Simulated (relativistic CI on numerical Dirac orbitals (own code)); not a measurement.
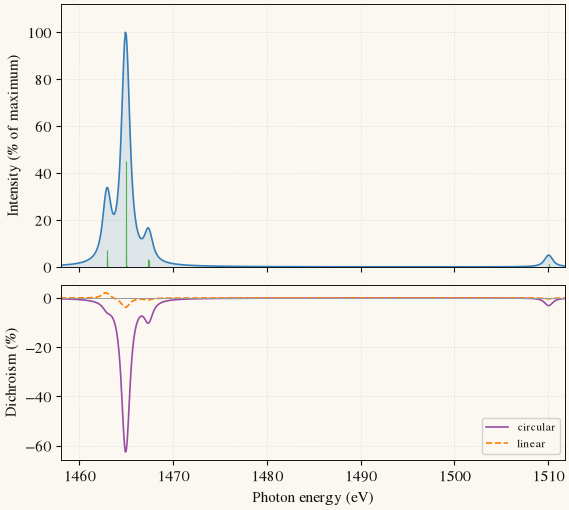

M₄,₅ X-ray absorption of Tm³⁺, [Xe] 4f¹², in a field of C2v symmetry with B20 = −140, B22 = −330, B40 = −470, B42 = −450, B44 = 790, B60 = −330, B62 = −260, B64 = −560, B66 = −480 cm⁻¹ (Wybourne parameters). Sticks are the strongest transitions, on a scale of their own. Multiplet model: relativistic Dirac–Coulomb–Breit theory, one configuration a step, Slater integrals scaled by 0.8, 10 K, Voigt broadening (Lorentzian 0.9 eV, Gaussian 0.4 eV full widths), computed with a radial Dirac CI code. Dichroism is for the ground state at zero temperature, magnetised by a magnetic field of 10 T along z (linear: z less the mean of x and y).

### What does the spectrum show?

The main maxima lie at 1463.0 eV (34), 1464.9 eV (100) and 1467.3 eV (17), heights in % of the largest; the centroid is at 1466.3 eV. The lower edge holds 0.96 of the intensity (branching ratio, edges parted at 1488 eV), and the core spin-orbit splitting of the orbitals is 46.0 eV. The ground state has S = 0.99. The circular dichroism (Δm = −1 less Δm = +1) is largest at 1464.9 eV, −63 % of the isotropic maximum; its integrals over the lower and upper edge are −0.168 and −0.007 of the sum over the three polarisations. The magnetised ground state has ⟨Lz⟩ = −1.05 and ⟨Sz⟩ = −0.21.

Note: free-ion energies, so absolute edge positions are off by a few eV from solids.
